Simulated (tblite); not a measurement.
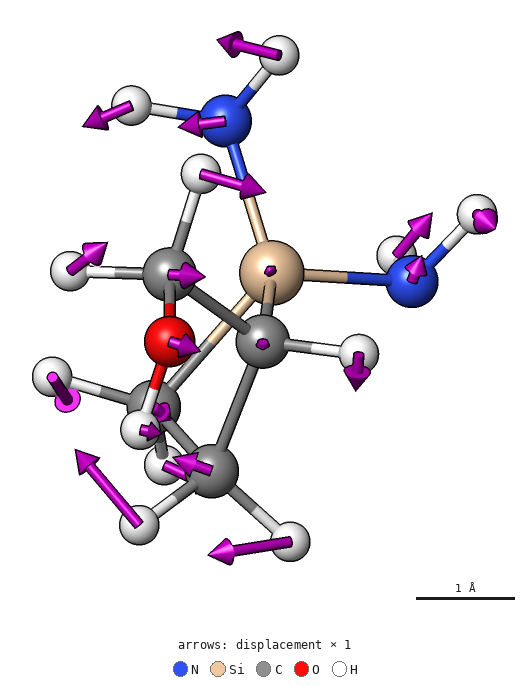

A relaxation of C$_{4}$H$_{12}$N$_{2}$OSi. The starting structure is drawn; purple arrows show the displacements, at their true length. The two geometries are superimposed by the best rigid fit.

A ball-and-stick model, seen from a free direction.

The calculation used GFN2-xTB geometry optimisation, gas phase in tblite. 

Question: What happened in the run?

Answer: An H atom moves most after the best rigid fit: 1.04 Å. By element the largest moves are H 1.04 Å, N 0.51 Å, C 0.44 Å, O 0.36 Å, Si 0.10 Å. Among the contacts that change: N–Si 1.657 → 1.729 Å, C–Si 1.851 → 1.906 Å, C–Si 1.865 → 1.919 Å, C–C 1.575 → 1.543 Å. Bond angles that change, for instance: Si–N–H 108.3° → 117.7°, N–Si–N 102.7° → 111.9°, N–Si–C 119.5° → 112.1°. Among other motions, torsion angles change about C–C by about 35°, C–C by about 35°, C–Si by about 30°. After 131 geometry steps the energy has fallen by 78.1 kJ/mol.

The GFN2-xTB geometry optimisation behind this (20 atoms in its input) took 3.5 s (wall time) on one thread of Intel Xeon at 2.5 GHz, with a peak memory of 0.18 GiB. The host was shared with other jobs, which can slow a run.
